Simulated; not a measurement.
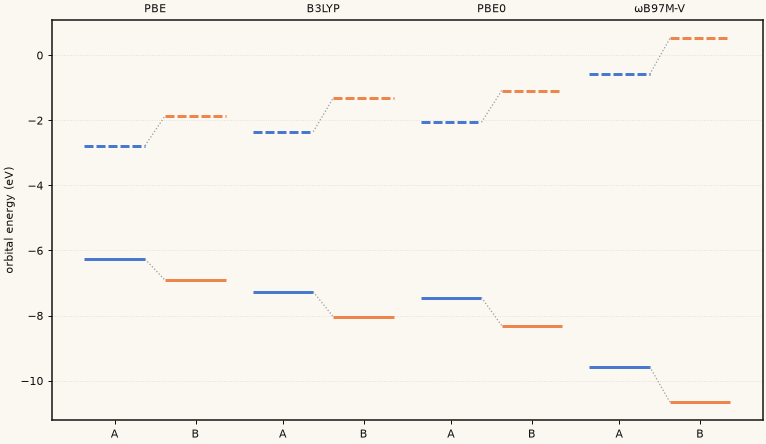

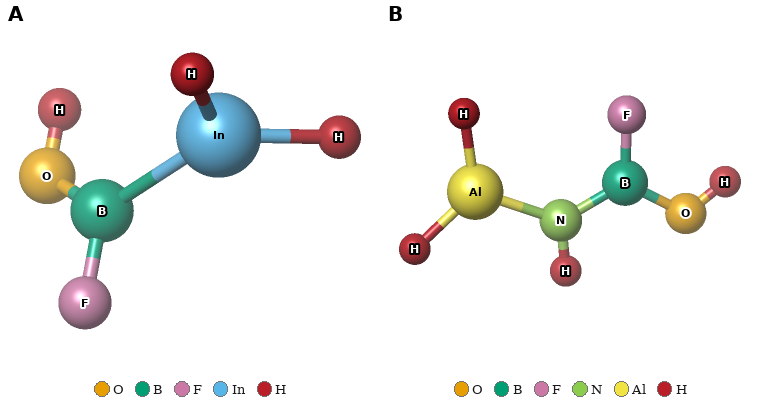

One change: A, InBH₃OF (SMILES O[B](F)[InH2]), becomes B, AlBNH₄OF (SMILES OB(F)[NH][AlH2]). InH₂ on B is replaced by AlNH₃ (bound through N). HOMO (solid) and LUMO (dashed) computed in def2-TZVPP at PBE0-D4/def2-TZVP geometries, both minima by their frequencies, gas phase. Empty levels above zero depend strongly on the basis.

What does the change do to HOMO and LUMO?

Answer. PBE: the HOMO falls by 0.65 eV, the LUMO rises by 0.93 eV, and the separation goes from 3.49 to 5.06 eV. B3LYP: the HOMO falls by 0.78 eV, the LUMO rises by 1.04 eV, and the separation goes from 4.92 to 6.74 eV. PBE0: the HOMO falls by 0.86 eV, the LUMO rises by 0.97 eV, and the separation goes from 5.38 to 7.22 eV. ωB97M-V: the HOMO falls by 1.09 eV, the LUMO rises by 1.10 eV, and the separation goes from 8.98 to 11.17 eV.

Do the functionals agree on the effect?

Answer. They agree on the direction for both levels; the HOMO shift lies between −1.09 and −0.65 eV and the LUMO shift between 0.93 and 1.10 eV, while the separations themselves differ by up to 6.1 eV between functionals.

Note: core potentials past krypton; spin-orbit coupling is left out, and with In it can shift these values; one conformer of each flexible molecule.
